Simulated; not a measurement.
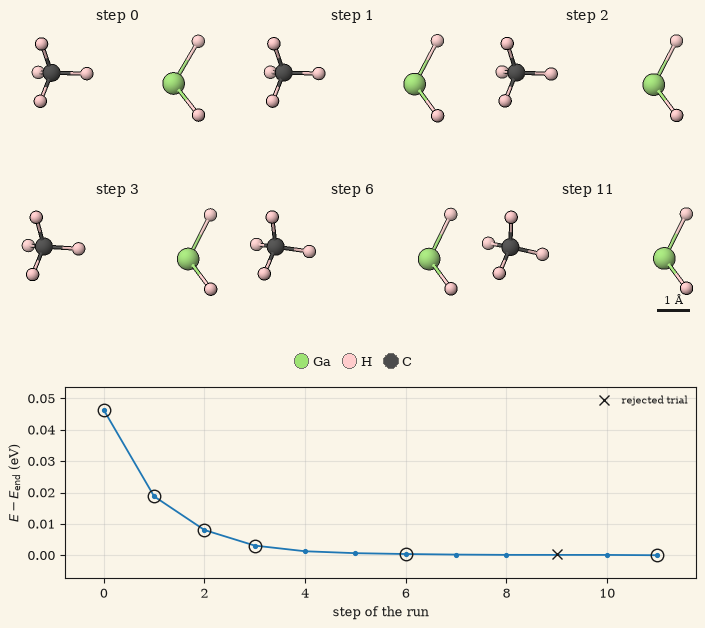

Frames of a relaxation of CH₆Ga (multiplicity 2), marked on the history of the run. Style: ball-and-stick. Shown at a tilt.

The run was meant to prepare an end point of a later path (reaction) calculation, from a guessed geometry; whether the relaxed structure still is that end point isn't judged here.

All numbers below come from an electronic-structure code, UKS B3LYP/def2-SVP. (collinear spin; force threshold 0.03 eV/Å; at most 50 steps)

> What happens along the run?

The energy falls by 0.046 eV in 10 accepted moves (11 points after the start). The largest force component goes from 0.24 to 0.022 eV/Å. The line search rejected the trial step at point 9 of the run, counted from 0. The forces were under the threshold at step 6 (counted from 0), but the run went on from there. The largest moves after the best rigid fit, 0.65 Å, are those of Ga and H atoms. Largest moves by element: Ga 0.65 Å, H 0.65 Å, C 0.35 Å. Among the contacts that change: C–H 1.107 → 1.100 Å, Ga–H 1.610 → 1.605 Å. From step 0 to 1: the Ga atom moves most (0.19 Å), energy −0.028 eV. From step 1 to 2: the Ga atom moves most (0.13 Å), energy −0.011 eV. From step 2 to 3: the Ga atom moves most (0.14 Å), energy −0.005 eV. From step 3 to 6: an H atom moves most (0.22 Å), energy −0.003 eV. From step 6 to 11: an H atom moves most (0.17 Å), energy 0.000 eV.

```csv
step,"E − E(0), eV","largest force component, eV/Å",note
0,0.0000,0.2431,
1,-0.0275,0.1121,
2,-0.0383,0.0620,
3,-0.0432,0.0557,
4,-0.0450,0.0640,
5,-0.0457,0.0317,
6,-0.0459,0.0266,
7,-0.0461,0.0166,
8,-0.0462,0.0520,
9,-0.0460,0.0888,rejected
10,-0.0462,0.0716,
11,-0.0463,0.0216,
```

Limits of the set-up: the start holds two separate molecules, 2.8 Å apart at their closest, whose relative position is a soft coordinate and is computed without a dispersion correction.

Timing: the B3LYP/def2-SVP relaxation behind this (8 atoms in its input) needed 21 s (wall time) on 2 threads of Arm Neoverse V1, with a peak memory of 0.18 GiB. The command was `dft run input.yaml --threads 2 --pin off --max-ram 3072MiB --backend cpu --events-out ev --progress --plain --runs-dir out`. The host was shared with other jobs. The program was a development build.
